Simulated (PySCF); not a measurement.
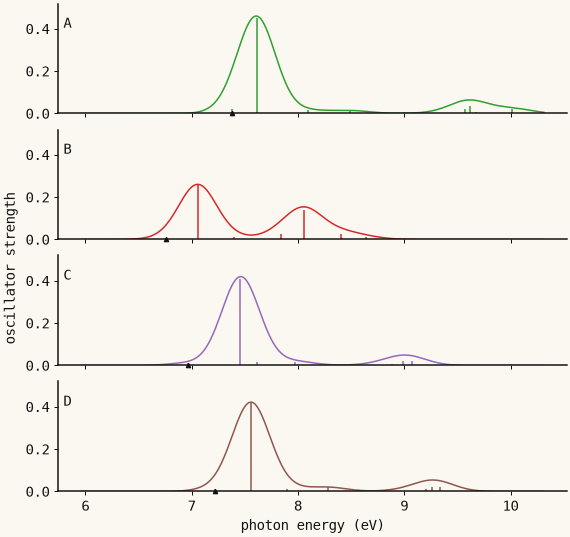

Vertical TDDFT spectra of C₃H₅F (allyl fluoride), SMILES C=CCF at one geometry and several levels (PySCF, at a PBE0-D3(BJ)/def2-SVP geometry (no frequency check)); sticks with Gaussians of 1/e half-width 0.25 eV, the triangle marks S1, which has the same leading orbital pair at all these levels. Only the lowest states were computed, so the high end is incomplete. States within 0.01 eV of each other are merged, with their strengths summed. The highest state may be half of a pair whose partner wasn't computed.

> The levels are B3LYP/def2-SVPD, BHandHLYP/def2-SVPD, LDA/def2-SVPD and PBE0/def2-SVPD. Which panel is which?

A: BHandHLYP/def2-SVPD (S1 at 7.38 eV); B: LDA/def2-SVPD (S1 at 6.76 eV); C: B3LYP/def2-SVPD (S1 at 6.96 eV); D: PBE0/def2-SVPD (S1 at 7.22 eV).

Caveats, for all or some of the runs: core orbitals are frozen in the response; one conformer of a flexible molecule; states above the negative HOMO energy depend on the basis.

Wall-clock times with 9 atoms in the input: TDDFT LDA/def2-SVPD, 8.2 s; TDDFT BHandHLYP/def2-SVPD, 8.5 s; TDDFT PBE0/def2-SVPD, 8.8 s; TDDFT B3LYP/def2-SVPD, 8.8 s. They ran on one thread of AMD EPYC 9R14. This isn't a like-for-like benchmark. The hosts were shared with other jobs, which can slow a run.
